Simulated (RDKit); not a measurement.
**Geometry relaxation, with input and output: SnH$_{2}$ClOF**

The run: geometry relaxation of SnH$_{2}$ClOF, SMILES [OH][SnH]([F])[Cl]. Method and program: UFF (RDKit 2026.09.1).

The geometry comes from this level: GFN2-xTB.

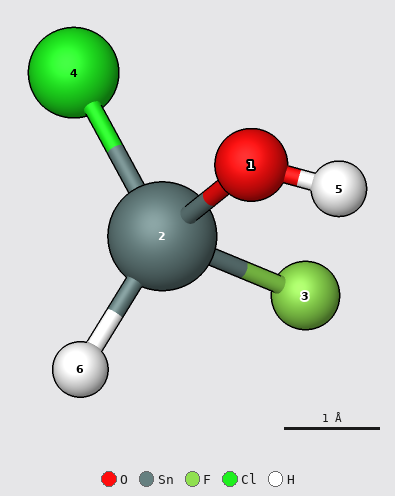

*The input geometry (ball-and-stick view, seen at a tilt; atoms are numbered from 1 in the order of the input). Sticks mark near contacts.*

### Input (ff.py)
```python
# UFF minimise with RDKit
import json
import numpy as np
from rdkit import Chem
from rdkit.Chem import AllChem
from rdkit.Chem import rdDetermineBonds

molecule = Chem.MolFromXYZFile("mol.xyz")
rdDetermineBonds.DetermineBonds(molecule, charge=0)
print("perceived SMILES:", Chem.MolToSmiles(Chem.RemoveHs(molecule)))
symbols = [a.GetSymbol() for a in molecule.GetAtoms()]
start = molecule.GetConformer().GetPositions().copy()

ff = AllChem.UFFGetMoleculeForceField(molecule)
e0 = ff.CalcEnergy()
print(f"start   E = {e0:.5f} kcal/mol")
path, flag, n = [], 1, 0
while flag and n < 2000:
    flag = ff.Minimize(maxIts=20, forceTol=0.0001)
    n += 20
    path.append((n, ff.CalcEnergy(), molecule.GetConformer().GetPositions().tolist()))
    print(f"{n:5d}   E = {path[-1][1]:.5f} kcal/mol")
print("converged" if flag == 0 else "iteration limit reached")
final = molecule.GetConformer().GetPositions()
for a, p in zip(symbols, final):
    print(f"{a:<2} {p[0]:11.5f} {p[1]:11.5f} {p[2]:11.5f}")
print(f"energy gained {e0 - path[-1][1]:.4f} kcal/mol")
json.dump(dict(symbols=symbols, start=start.tolist(), start_energy=e0, energy=path[-1][1], final=final.tolist(), path=path, success=flag == 0), open("results.json", "w"))
```

### File mol.xyz
```
6

O     -0.253760     1.131960    -0.987230
Sn    -0.103480    -0.134740     0.463700
F      1.343740    -1.261880    -0.208320
Cl    -1.985500    -1.362960     0.436110
H      0.485650     1.118560    -1.598020
H      0.513350     0.509060     1.893750
```

Launch command:
```bash
python ff.py
```

### What the program printed
```
perceived SMILES: [OH][Sn@H]([F])[Cl]
start   E = 8.20987 kcal/mol
   20   E = -0.05715 kcal/mol
   40   E = -0.08393 kcal/mol
   60   E = -0.11299 kcal/mol
   80   E = -0.11722 kcal/mol
  100   E = -0.11725 kcal/mol
converged
O     -0.30349     1.04957    -1.19247
Sn    -0.03287    -0.24056     0.28629
F      1.28607    -1.56501    -0.24373
Cl    -2.07158    -1.31358     0.77433
H      0.58799     1.45770    -1.33098
H      0.53389     0.61189     1.70654
energy gained 8.3271 kcal/mol
```

### Trajectory as extended XYZ (Å, eV, eV/Å), 5 frames, from step=20 to step=100
```
6
Properties=species:S:1:pos:R:3 step=20 energy=-0.00248
O    -0.2675    1.2484   -1.0013
Sn   -0.0269   -0.1816    0.3485
F     1.4139   -1.3611   -0.2059
Cl   -2.0236   -1.4144    0.5498
H     0.5298    1.1741   -1.5857
H     0.3743    0.5346    1.8945
6
Properties=species:S:1:pos:R:3 step=40 energy=-0.00364
O    -0.3065    1.1741   -1.0737
Sn   -0.0359   -0.2035    0.3241
F     1.3521   -1.4399   -0.2421
Cl   -2.0458   -1.3842    0.6603
H     0.5884    1.2843   -1.4880
H     0.4477    0.5693    1.8193
6
Properties=species:S:1:pos:R:3 step=60 energy=-0.00490
O    -0.3118    1.0846   -1.1592
Sn   -0.0354   -0.2299    0.2970
F     1.2948   -1.5357   -0.2522
Cl   -2.0681   -1.3260    0.7592
H     0.6006    1.4051   -1.3792
H     0.5199    0.6019    1.7343
6
Properties=species:S:1:pos:R:3 step=80 energy=-0.00508
O    -0.3036    1.0497   -1.1924
Sn   -0.0330   -0.2405    0.2863
F     1.2860   -1.5649   -0.2437
Cl   -2.0716   -1.3137    0.7743
H     0.5882    1.4576   -1.3310
H     0.5340    0.6119    1.7065
6
Properties=species:S:1:pos:R:3 step=100 energy=-0.00508
O    -0.3035    1.0496   -1.1925
Sn   -0.0329   -0.2406    0.2863
F     1.2861   -1.5650   -0.2437
Cl   -2.0716   -1.3136    0.7743
H     0.5880    1.4577   -1.3310
H     0.5339    0.6119    1.7065
```

### Results in brief

| quantity | value |
| --- | --- |
| outcome | converged |
| total energy | −0.000187 hartree |
| hardware | 1 thread of Arm Neoverse V1, 24 GiB of memory available, shared host |
| peak memory | 0.074 GiB |

Timing: the RDKit run behind this (6 atoms in its input) needed 0.27 s (wall time) on one thread of Arm Neoverse V1. The machine was shared with other jobs, which can slow a run.
